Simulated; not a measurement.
# H$_{6}$O$_{7}$Si$_{2}$: what the fields show

Input file:

```
crystal:
  periodic: [false, false, false]
  atoms:
    - {symbol: O, position_ang: [-1.721485, -1.491262, -0.097142]}
    - {symbol: Si, position_ang: [-0.094285, -1.405106, -0.069494]}
    - {symbol: O, position_ang: [0.487078, -2.506082, -1.108431]}
    - {symbol: O, position_ang: [0.556097, -1.693932, 1.407999]}
    - {symbol: O, position_ang: [0.388375, 0.114070, -0.399166]}
    - {symbol: Si, position_ang: [0.190688, 1.452119, 0.506477]}
    - {symbol: O, position_ang: [-1.425767, 1.485025, 0.780921]}
    - {symbol: O, position_ang: [0.607087, 2.817890, -0.262149]}
    - {symbol: O, position_ang: [1.083666, 1.342287, 1.865327]}
    - {symbol: H, position_ang: [-2.161916, -0.682171, 0.184279]}
    - {symbol: H, position_ang: [-0.018551, -2.652797, -1.909004]}
    - {symbol: H, position_ang: [0.408234, -2.557260, 1.796068]}
    - {symbol: H, position_ang: [-1.773251, 2.215856, 1.293717]}
    - {symbol: H, position_ang: [1.529289, 3.074094, -0.217070]}
    - {symbol: H, position_ang: [1.185759, 0.443300, 2.195840]}
basis:
  gaussian: {orbitals: "def2-TZVPPD.json"}
hamiltonian: {xc: pbe0, dispersion: d4}
output: {orbitals: {seedname: orbitals}}
```

Command:

```sh
dft run in.yaml --threads 11 --pin off --events-out ev --progress --plain --max-ram 174080MiB --backend cuda --devices 0, --max-vram 75GiB
```

Geometry: PBE0-D4/def2-TZVP.

Theory: RKS PBE0-D4/def2-TZVPPD.

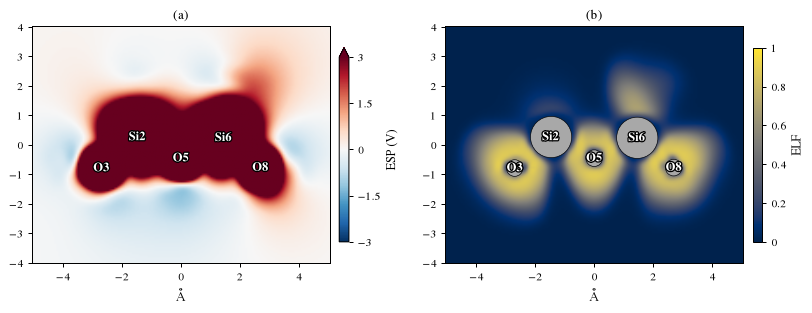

Figure 1. (a) electrostatic potential; (b) ELF on the plane of atoms O3, Si2 and O5. Grey discs cover the atomic cores in the ELF map.

Question: Interpret the plot.

Answer: The section cuts through Si and O sites. Si–O (1.62 Å): the ELF peaks at about 0.90 between the atoms, as expected for a short, strongly polar bond. The ELF also peaks beside O3, O5 and O8, away from the bonds: lone-pair regions. In this plane, outside the dense part of the molecule, the potential is most negative (−1.2 V) near O5.

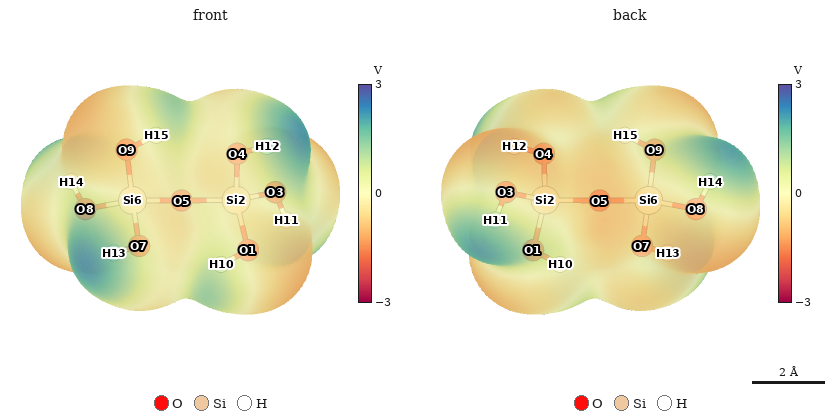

Figure 2. The molecular electrostatic potential painted on the density surface at 0.001 e/bohr³, seen from the front and from behind; the colour scale runs from red (negative) to blue (positive).

Question: Describe the electrostatic potential map.

Answer: The most negative region (about −1.1 V, or −25 kcal/mol for a unit charge) lies over O1, O3, O8 and O9, the most positive (about +2.2 V, or +51 kcal/mol for a unit charge) over H12 and H13.

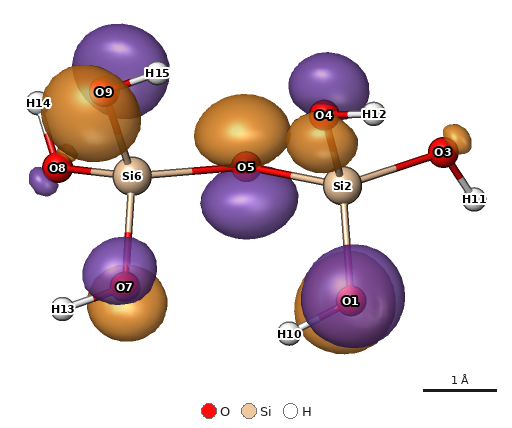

Figure 3. The HOMO at ±0.15 Å⁻³ᐟ² (orange and purple are the two phases), seen at a tilt.

Question: Describe this orbital and give its energy.

Answer: It lies mainly on O1 (about 25 %), O9 (about 25 %), O5 (about 20 %), O7 (about 10 %) and O4 (about 10 %); largely a combination of lone pairs on O1, O9, O5, O7 and O4. Its energy is −9.13 eV.

Run time: the PBE0-D4/def2-TZVPPD run behind this (15 atoms in its input) took 2.2 s of wall time on one NVIDIA H100 GPU, with 11 threads of AMD EPYC 7R13. The host was shared, so the time is rough. The program was a development build.
